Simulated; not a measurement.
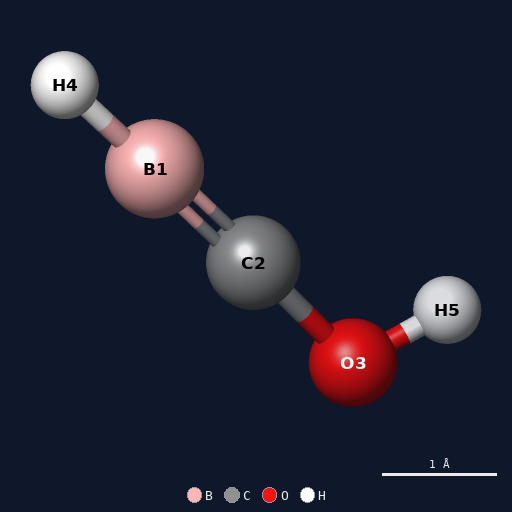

Numbered structure. State: charge −1, singlet. The geometry was computed by an optimisation with PBE0-D4/def2-TZVPD. No frequency run is at hand to confirm it as a minimum.

What are the angles C2–B1–H4, B1–C2–O3, C2–O3–H5?

```json
{"angle": "C2–B1–H4", "degrees": "179.5"}
{"angle": "B1–C2–O3", "degrees": "178.6"}
{"angle": "C2–O3–H5", "degrees": "107.1"}
```

Run time: the PBE0-D4/def2-TZVPD relaxation behind this (5 atoms in its input) needed 13 s on 2 threads of Arm Neoverse V1. The host was shared, and the program was a development build.
